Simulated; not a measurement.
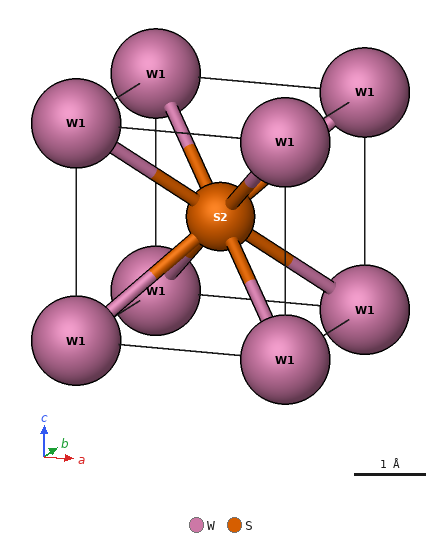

Fig. 1: The input geometry (ball-and-stick view of the cell of the calculation, seen slightly off an axis; atoms are numbered from 1 in the order of the input). An atom can appear more than once, as a periodic image. Near neighbours in the periodic cell (some may lie outside the picture): W has 8 S at 2.74 Å; S has 8 W at 2.74 Å.

WS: single-point calculation

System: WS (2 atoms in the cell).
Method: DFT r2SCAN+U, scalar-relativistic, plane waves, PAW, Ueff = 6.2 eV on W d.

The structure was built on a prototype by a generator; it need not be a known phase. The run did not end well. It belongs to a series of runs on one base structure; here: volume fm: 1.04 V/V0. Figures and captions count atoms from 1; the log counts them from 0 in places.

The input
```yaml
crystal:
  lattice:
    - [3.1647252094, 0.0, 0.0]
    - [0.0, 3.1647252094, 0.0]
    - [0.0, 0.0, 3.1647252094]
  atoms:
    - { symbol: W, position: [0.0, 0.0, 0.0], spin: 1.0 }
    - { symbol: S, position: [0.5, 0.5, 0.5] }
basis:
  ecutwfc: 500
kpoints:
  mp_grid: { grid: [14, 14, 14] }
hamiltonian:
  xc: r2scan
  hubbard: { sites: [{ species: W, l: d, u_eff: 6.2 }] }
scf:
  occupations: { method: gaussian, width: 0.1 }
output:
  forces: true
  stress: true
  eigenvalues: true
  populations: true
magnetization:
  spin_polarized: true
```

Machine: 1 thread of Intel Xeon @ 2.50GHz (Skylake/Cascade Lake), 32 GiB of memory available, shared host.

Launch command:
```bash
dft run input.yaml --threads 1 --pin off --max-ram 2560MiB --backend cpu --events-out ev --progress --plain --runs-dir out
```

What the program printed
```
W: projections on atomic orbitals take those of the free atom [Kr 4d10 4f14] 5s2 5p6 5d4 6s2, of charge +0.00 (hamiltonian.pseudopotentials.projection_atoms); the dataset's partial waves leave at most 6.5e-5 of an orbital's norm unspanned inside its sphere
S: projections on atomic orbitals take those of the free atom [Ne] 3s2 3p4, of charge +0.00 (hamiltonian.pseudopotentials.projection_atoms); the dataset's partial waves leave at most 1.6e-7 of an orbital's norm unspanned inside its sphere
Engine: dft, x86_64-unknown-linux-gnu
Pseudopotentials: kind: paw
Pseudopotential: W, paw, valence charge 14, recommended cutoff 500 eV (meta_gga), W.paw
Pseudopotential: S, paw, valence charge 6, recommended cutoff 500 eV (meta_gga), S.paw
Functional definition: r2SCAN
  parameter k0 = 0.174
  parameter k1 = 0.065
  parameter a1 = 4.9479
  exchange = r2scan_x(k0 = k0, k1 = k1, a1 = a1)
  correlation = r2scan_c
Crystal: 2 atoms, lattice volume = 31.696 Å³
Basis set: ecut = 500 eV, 799 PW (Γ), exchange–correlation on 96×96×96 points (64 copies of the dense FFT grid, shifted against one another)
Bands: 15, of which v1, the nominal top of the filled ones, is band 10 counted from 1 (9 counted from 0)
Symmetry: 48 space group operations
Space group: Pm-3m (ITA 221), of the structure as read, at distance tolerance 3.2e-5 Å
Magnetic group: BNS 221.92 (UNI 1594), of the structure as read, at distance tolerance 3.2e-5 Å
k-points: 120 of 2744
Non-local potential: W, projectors of the file, l = 0: 3, l = 1: 2, l = 2: 2, l = 3: 1
Non-local potential: S, projectors of the file, l = 0: 2, l = 1: 2, l = 2: 2
PAW form: soft (Blöchl's): semilocal exchange-correlation on the pseudo side does not see the compensation charge
PAW frozen core: W, regenerated for the run's functional (the file was generated under x = pbe(κ = 0.804, μ = 0.2195149727645171), c = pbe(β = 0.06672455060314922))
PAW frozen core: S, regenerated for the run's functional (the file was generated under x = pbe(κ = 0.804, μ = 0.2195149727645171), c = pbe(β = 0.06672455060314922))
PAW one-centre angular grid: W, 590 points (default); XC on 160 Gauss nodes
PAW one-centre angular grid: S, 302 points (default); XC on 160 Gauss nodes
Initial density: superposition of atomic densities (chi_scale 0.1, normalization cell)
Starting moments: Σ|m| = 1 μB on 1 of 2 sites
Initial wavefunctions: pseudopotential atomic-orbital guess
Functional: x = r2scan, c = r2scan; τ floored in thin density (d = 2e-4 eV/Å³)
iter 1 solved again at ethr=2.16e-3 eV; its pass at ethr=3.10e-3 eV (dr2=4.33e-1 eV) is discarded
SCF iter   1: F=—  HF=-11294.166013 eV  |F-HF|=—  |Δ(HF+E_count)|=         —  Δρ=3.09e-2 (↑2.03e-2 ↓3.09e-2)  dr2=4.36e-1  dr2_τ=1.96e-2  dr2_m=1.12e-1  M=1.508 μB ∫|m|=1.540 μB  β_m=1.00  ethr=2.16e-3  ⟨swp⟩=1.0  Hψ=25862  notcnv=0
preconditioner: auto → none  [metal: Δε(μ)=0.002 eV  Ē_g=9.889 eV  σ=0.100 eV  W_gap=0.01  n_scr=6 (ndim 8)  ℏωp=22.8 eV  f_vac=0.000  D(μ)=1.91/eV (n_scr^D=18)  sad-step TF]
SCF iter   2: F=—  HF=-11294.844903 eV  |F-HF|=—  |Δ(HF+E_count)|=   6.79e-1  Δρ=1.92e-2 (↑9.51e-3 ↓1.92e-2)  dr2=1.21e-1  dr2_τ=5.73e-3  dr2_m=3.28e-2  M=1.790 μB ∫|m|=1.937 μB  β_m=1.00  ethr=2.16e-3  ⟨swp⟩=2.3  Hψ=6693  notcnv=0  κ⁻¹=1.0e0(r=1)
SCF iter   3: F=—  HF=-11295.223619 eV  |F-HF|=—  |Δ(HF+E_count)|=   3.79e-1  Δρ=8.36e-3 (↑7.39e-3 ↓8.36e-3)  dr2=1.20e-2  dr2_τ=2.85e-3  dr2_m=1.14e-2  M=1.873 μB ∫|m|=2.171 μB  β_m=1.00  ethr=6.04e-4  ⟨swp⟩=2.5  Hψ=7926  notcnv=0  defer=142  κ⁻¹=1.2e-2(r=2)
SCF iter   4: F=—  HF=-11295.459725 eV  |F-HF|=—  |Δ(HF+E_count)|=   2.36e-1  Δρ=4.70e-3 (↑4.70e-3 ↓3.50e-3)  dr2=4.15e-3  dr2_τ=4.81e-4  dr2_m=3.71e-3  M=1.900 μB ∫|m|=2.309 μB  β_m=1.00  ethr=6.01e-5  ⟨swp⟩=2.1  Hψ=6342  notcnv=0  defer=146  κ⁻¹=8.2e-3(r=3)
SCF iter   5: F=—  HF=-11295.596047 eV  |F-HF|=—  |Δ(HF+E_count)|=   1.36e-1  Δρ=3.05e-3 (↑3.05e-3 ↓1.89e-3)  dr2=1.90e-3  dr2_τ=1.38e-4  dr2_m=1.46e-3  M=1.912 μB ∫|m|=2.395 μB  β_m=1.00  ethr=2.08e-5  ⟨swp⟩=2.3  Hψ=7079  notcnv=0  defer=144  κ⁻¹=3.9e-5(r=4)
SCF iter   6: F=—  HF=-11295.676251 eV  |F-HF|=—  |Δ(HF+E_count)|=   8.02e-2  Δρ=2.60e-3 (↑2.60e-3 ↓1.09e-3)  dr2=2.04e-3  dr2_τ=7.90e-5  dr2_m=7.96e-4  M=1.920 μB ∫|m|=2.456 μB  β_m=1.20  ethr=9.51e-6  ⟨swp⟩=2.1  Hψ=5784  notcnv=0  defer=144
Mixer restart at iter 6: flushing history
spin-set hold released at iteration 6 (site moments contracting): the magnetisation degrees of freedom join the quasi-Newton model from the next iteration; the mixer history was flushed
SCF iter   7: F=—  HF=-11295.724873 eV  |F-HF|=—  |Δ(HF+E_count)|=   4.86e-2  Δρ=2.06e-3 (↑2.06e-3 ↓7.81e-4)  dr2=1.92e-3  dr2_τ=5.26e-5  dr2_m=2.80e-4  M=1.927 μB ∫|m|=2.506 μB  β_m=1.20  ethr=9.51e-6  ⟨swp⟩=2.4  Hψ=5983  notcnv=0  defer=148  κ⁻¹=1.0e0(r=1)
SCF iter   8: F=—  HF=-11295.799193 eV  |F-HF|=—  |Δ(HF+E_count)|=   7.43e-2  Δρ=1.34e-3 (↑1.26e-3 ↓1.34e-3)  dr2=5.27e-4  dr2_τ=4.27e-5  dr2_m=9.04e-5  M=1.936 μB ∫|m|=2.632 μB  β_m=1.20  ethr=9.51e-6  ⟨swp⟩=2.7  Hψ=7691  notcnv=0  defer=149  κ⁻¹=3.5e-3(r=2)
SCF iter   9: F=—  HF=-11295.801897 eV  |F-HF|=—  |Δ(HF+E_count)|=   2.70e-3  Δρ=1.24e-3 (↑1.24e-3 ↓6.01e-4)  dr2=2.10e-4  dr2_τ=2.02e-5  dr2_m=9.45e-5  M=1.930 μB ∫|m|=2.610 μB  β_m=1.20  ethr=2.64e-6  ⟨swp⟩=2.7  Hψ=6776  notcnv=0  defer=157  κ⁻¹=2.0e-3(r=3)
SCF iter  10: F=—  HF=-11295.804812 eV  |F-HF|=—  |Δ(HF+E_count)|=   2.91e-3  Δρ=8.08e-4 (↑8.08e-4 ↓3.69e-4)  dr2=1.15e-4  dr2_τ=9.85e-6  dr2_m=2.33e-5  M=1.926 μB ∫|m|=2.613 μB  β_m=1.20  ethr=1.05e-6  ⟨swp⟩=2.0  Hψ=5606  notcnv=0  defer=157  κ⁻¹=1.9e-3(r=4)
SCF iter  11: F=—  HF=-11295.807071 eV  |F-HF|=—  |Δ(HF+E_count)|=   2.26e-3  Δρ=3.58e-4 (↑3.58e-4 ↓2.46e-4)  dr2=4.00e-5  dr2_τ=1.16e-6  dr2_m=7.05e-6  M=1.920 μB ∫|m|=2.612 μB  β_m=1.20  ethr=5.76e-7  ⟨swp⟩=2.2  Hψ=6030  notcnv=0  defer=157  κ⁻¹=5.3e-4(r=5)
SCF iter  12: F=—  HF=-11295.807487 eV  |F-HF|=—  |Δ(HF+E_count)|=   4.16e-4  Δρ=2.11e-4 (↑2.11e-4 ↓1.53e-4)  dr2=9.69e-6  dr2_τ=1.04e-6  dr2_m=6.14e-6  M=1.916 μB ∫|m|=2.613 μB  β_m=1.20  ethr=2.00e-7  ⟨swp⟩=2.1  Hψ=6536  notcnv=0  defer=160  κ⁻¹=3.3e-4(r=6)
SCF iter  13: F=—  HF=-11295.807547 eV  |F-HF|=—  |Δ(HF+E_count)|=   5.93e-5  Δρ=1.29e-4 (↑1.29e-4 ↓1.09e-4)  dr2=1.05e-6  dr2_τ=6.63e-7  dr2_m=3.25e-6  M=1.913 μB ∫|m|=2.609 μB  β_m=1.20  ethr=4.85e-8  ⟨swp⟩=2.1  Hψ=5411  notcnv=0  defer=160  κ⁻¹=5.2e-5(r=7)
SCF iter  14: F=—  HF=-11295.807572 eV  |F-HF|=—  |Δ(HF+E_count)|=   2.49e-5  Δρ=6.46e-5 (↑5.42e-5 ↓6.46e-5)  dr2=1.07e-6  dr2_τ=1.14e-7  dr2_m=5.27e-7  M=1.912 μB ∫|m|=2.606 μB  β_m=1.20  ethr=5.24e-9  ⟨swp⟩=2.3  Hψ=6004  notcnv=0  defer=160  κ⁻¹=5.7e-6(r=8)
SCF iter  15: F=—  HF=-11295.807579 eV  |F-HF|=—  |Δ(HF+E_count)|=   6.87e-6  Δρ=6.75e-5 (↑6.75e-5 ↓2.78e-5)  dr2=6.78e-7  dr2_τ=4.68e-8  dr2_m=3.11e-7  M=1.910 μB ∫|m|=2.603 μB  β_m=1.20  ethr=5.24e-9  ⟨swp⟩=2.7  Hψ=6072  notcnv=0  defer=160  κ⁻¹=4.2e-6(r=8)
SCF iter  16: F=—  HF=-11295.807584 eV  |F-HF|=—  |Δ(HF+E_count)|=   5.94e-6  Δρ=1.02e-5 (↑9.68e-6 ↓1.02e-5)  dr2=3.67e-8  dr2_τ=2.05e-9  dr2_m=1.23e-8  M=1.909 μB ∫|m|=2.602 μB  β_m=1.20  ethr=5.00e-10  ⟨swp⟩=6.2  Hψ=17181  notcnv=0  κ⁻¹=2.4e-4(r=8)
SCF iter  17: F=-11295.807585 eV  HF=-11295.807585 eV  |F-HF|=2.51e-8  |Δ(HF+E_count)|=   2.88e-7  Δρ=5.06e-6 (↑4.58e-6 ↓5.06e-6)  dr2=1.45e-8  dr2_τ=4.14e-10  dr2_m=3.48e-10  M=1.909 μB ∫|m|=2.602 μB  ethr=1.83e-10  ⟨swp⟩=4.2  Hψ=10787  notcnv=0
SCF 1 converged in 17 iterations: F = -11295.807585 eV  dr2 = 1.45e-8
  greatest PAW one-centre occupation: 0.999 electrons in one spin orbital (limit 2), on the W atom at site 0 (counted from 0), in its partial waves of l = 0
Symmetry: 8 space group operations
k-points: 408 of 2744
Initial density: read from a saved state, or passed on in memory by an earlier SCF of this step, an earlier step, the calling program or the single point that the run made first
Starting moments: Σ|m| = 1 μB on 1 of 2 sites; this step starts from the density that it was given
Initial wavefunctions: those read from a saved state, or passed on in memory by an earlier step or the calling program
iter 1 solved again at ethr=7.27e-11 eV; its pass at ethr=5.00e-6 eV (dr2=1.45e-8 eV) is discarded
SCF iter   1: F=-11295.807585 eV  HF=-11295.807585 eV  |F-HF|=2.51e-8  |Δ(HF+E_count)|=         —  Δρ=5.06e-6 (↑4.58e-6 ↓5.06e-6)  dr2=1.45e-8  dr2_τ=4.15e-10  dr2_m=3.48e-10  M=1.909 μB ∫|m|=2.602 μB  ethr=7.27e-11  ⟨swp⟩=1.0  Hψ=78711  notcnv=0
preconditioner: auto → none  [metal: Δε(μ)=0.004 eV  Ē_g=10.629 eV  σ=0.100 eV  W_gap=0.02  n_scr=6 (ndim 8)  ℏωp=22.8 eV  f_vac=0.000  D(μ)=0.47/eV (n_scr^D=0)]
this state was not tested for a lower state beside it, because the mixer in use, unlike msr1, does not test its closes by its own steps (another_mixer; see scf.mixing.algorithm and scf.lower_state_search)
SCF converged after 17 iterations
Magnetization: 1.9091 μB (10.9546 up, 9.0454 down)
Absolute magnetization: 2.6015 μB (∫|ρ↑−ρ↓|, with the PAW one-centre terms)
Spin contamination: 0.2261 ħ² per cell (⟨S²⟩ above its minimum at these occupations)
Per-site moments (μB) at R_I (Å): [(1.7225167382048674, 1.1305521262766887), (-0.3231188022466459, 1.1305521262766887)]
Free energy (F): -11295.807585 eV
Harris-Foulkes:  -11295.807585 eV  (|F-HF|=2.51e-8)
Internal energy: -11295.805216 eV  (E = F + TS)
E sigma→0 (E₀):  -11295.806400 eV
Entropy (-TS):   -0.002369 eV (-1.184 meV/atom)
Fermi energy:    16.485483 eV
--- Per-component energies (eV) ---
  E_band       = -130.619621
  E_kinetic    = 559.516936
  E_local      = -847.346154  (includes V_loc(G=0)·N_el)
  E_nonlocal   = 32.875578
  E_hartree    = 302.522610
  E_xc         = -340.195096
  E_vxc        = -354.399103  (∫ρ·V_xc dr)
  E_hubbard    = 5.523990  (on-site DFT+U / exact-exchange correction)
  E_vhub       = -4.436100  (the Hubbard potential's part of the band-sum identity)
  E_paw        = -9203.961520  (= ΣΔE_a)
  E_vpaw       = -140.130902  (= ΣTr[D̂ρ^β])
  E_aug_tail   = -0.000044  (compensation charges beyond the density's cutoff)
  E_vtau       = 18.252653  (kinetic-family band-sum trace: ∫τ·v_τ [+ j·A + Jᵃ·Aᵃ] dr)
  E_ewald      = -1804.043801
  E_core_change = -0.697716  (= ΣΔE_core)
  E_smearing   = -0.002369  (= −TS)
  E_closure    = 0.000000  (closes the sum)
  Σ components = -11295.807585   (vs F -11295.807585, Δ=0.00e0)
--- Forces (eV/Å), atoms counted from 1 ---
  atom   1  W     -0.00000000     0.00000000     0.00000000
  atom   2  S      0.00000000     0.00000000     0.00000000
  max |Σ_I F_I| component: 3.55e-30 eV/Å
--- Stress (GPa, compression-positive) ---
       -5.629548      -0.000000       0.000000
        0.000000      -5.629548       0.000000
        0.000000       0.000000      -5.629548
  P = ⅓ Tr σ = -5.6295 GPa (-56.295 kbar)
--- Band table (eV; the first three rows and the last of 240) ---
  k-point 0 ↑: bands = ["-59.7985", "-23.5599", "-23.5599", "-23.5599", "-0.2770", "12.0079", "12.0079", "13.9571", "13.9571", "13.9571", "14.9529", "14.9529", "14.9529", "17.5416", "26.4184"]
  k-point 1 ↑: bands = ["-59.7980", "-23.5729", "-23.5588", "-23.5588", "-0.2069", "11.7714", "12.0487", "13.5334", "13.5334", "13.8708", "14.9734", "15.4135", "15.4135", "17.9862", "26.1035"]
  k-point 2 ↑: bands = ["-59.7967", "-23.6090", "-23.5556", "-23.5556", "-0.0022", "10.9969", "12.1666", "12.8823", "12.8823", "14.0490", "15.0314", "16.1794", "16.1794", "18.9246", "25.3304"]
  k-point 119 ↓: bands = ["-58.7237", "-22.2485", "-22.2485", "-22.2485", "3.0144", "9.9083", "9.9083", "9.9083", "19.4607", "19.4607", "19.4607", "20.4907", "20.4907", "24.0186", "24.0186"]
Occupation matrices written to [file]
--- Löwdin populations: 2 sites ---
  site symbol       q [e]    m [muB]
     0      W     13.6036     2.3040
     1      S      6.1985    -0.4687
  spilling = 0.009893 (of n_electrons = 20.000000)
Error: SIGTERM received: cancelled ahead of the end of the searches for a lower state and the checks behind the self-consistent cycle: the result that stood is reported, with what was made of it, and may lie above the state on which the run would have ended. A resume of [file] goes on from the state saved last, or from a result that was left at `state.next`, and makes the searches and checks that nothing else bars: give the resume the same folder of runs
Name the folder of runs with --runs-dir
```

What the run reported

| quantity | value |
| --- | --- |
| outcome | stopped at the time limit |
| space group (tolerance 0.01 Å) | Pm-3m (221) |
| electrons treated | 20 |
| free energy | −11295.8076 eV |
| Fermi energy | 16.485 eV |
| net moment of the cell | 1.91 μB |
| integrated absolute moment | 2.60 μB |
| pressure | −5.63 GPa |
| largest force (length of the vector) | under 0.001 eV/Å |
| wall time | 53 s |
| peak memory | 0.91 GiB |

The run was cut off by its time limit, so the output is incomplete. The electronic state found may not be the lowest one. The program warns: the search outside the symmetry group is no proof of a minimum; the state was not tested for a lower one.
